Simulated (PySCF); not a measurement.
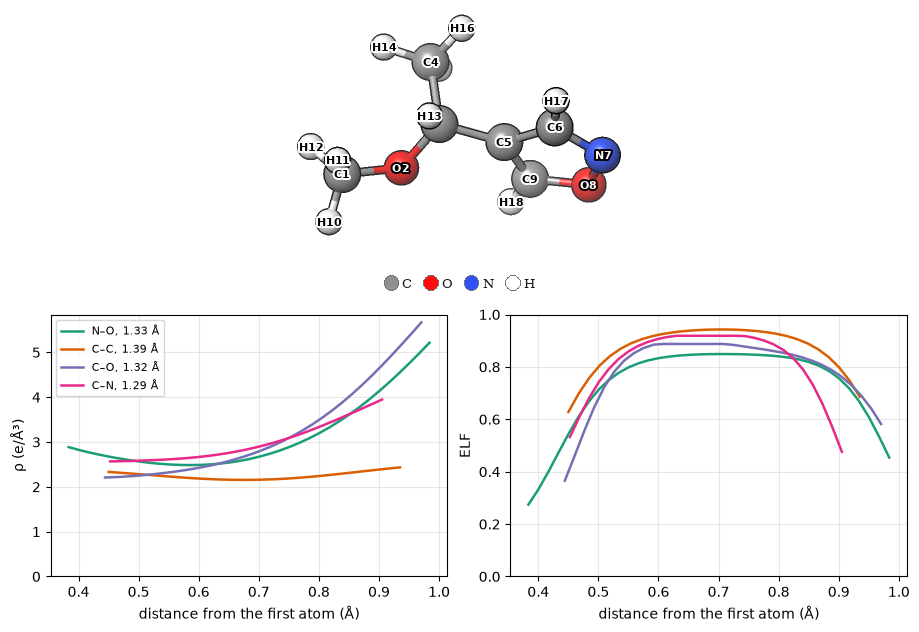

Figure. C$_{6}$H$_{9}$NO$_{2}$ (SMILES CO[C@H](C)[C]1C=NO[CH+]1) (charge +1, doublet). Electron density and ELF along straight lines between neighbouring atoms. The curves leave out the atomic cores. The structure is drawn too.

Geometry: GFN2-xTB.

Method: UKS B3LYP, pcH-1 on C H N O, non-relativistic, mean-field spin-orbit, GIAO in PySCF.

The calculation's input:

```
{"job": {"kind": "epr", "basis": "pcH-1"}, "charge": 1, "multiplicity": 2}
C     -2.193626    -1.375115     0.109350
O     -0.932246    -0.971360    -0.317336
C     -0.347310     0.146849     0.248469
C     -0.788182     1.431217    -0.528319
C      1.136006     0.058824     0.131938
C      2.106009     0.610846     1.017683
N      3.279995     0.235456     0.626557
O      3.177800    -0.470528    -0.500900
C      1.905121    -0.615694    -0.801994
H     -2.251736    -2.458995    -0.026270
H     -2.407242    -1.097429     1.145270
H     -2.966717    -0.934921    -0.541898
H     -0.648890     0.280573     1.299269
H     -1.866021     1.535681    -0.426276
H     -0.528701     1.331524    -1.578658
H     -0.292377     2.300197    -0.107463
H      1.969132     1.196569     1.903969
H      1.640228    -1.197377    -1.665046
```

Run with:

```sh
OMP_NUM_THREADS=1 python probes_run.py task.json out
```

What kind of bonding do the profiles show?

Answer. N–O (1.33 Å): the density is about 2.6 e/Å³ at the midpoint; the ELF peaks at about 0.85 between the atoms: localised, covalent bonding.
C–C (1.39 Å): ρ is about 2.2 e/Å³ halfway; the ELF peaks at about 0.95 between the atoms (a covalent bond).
C–O (1.32 Å): ρ is about 2.6 e/Å³ halfway; the ELF peaks at about 0.90 between the atoms, as expected for a polar covalent bond.
C–N (1.29 Å): ρ is about 2.7 e/Å³ halfway; the ELF peaks at about 0.90 between the atoms; localised, covalent bonding.

Timing: the PySCF run behind this (18 atoms in its input) took 2.4 min on one thread of Arm Neoverse V1, with a peak memory of 0.95 GiB. The host was shared with other jobs, which can slow a run.
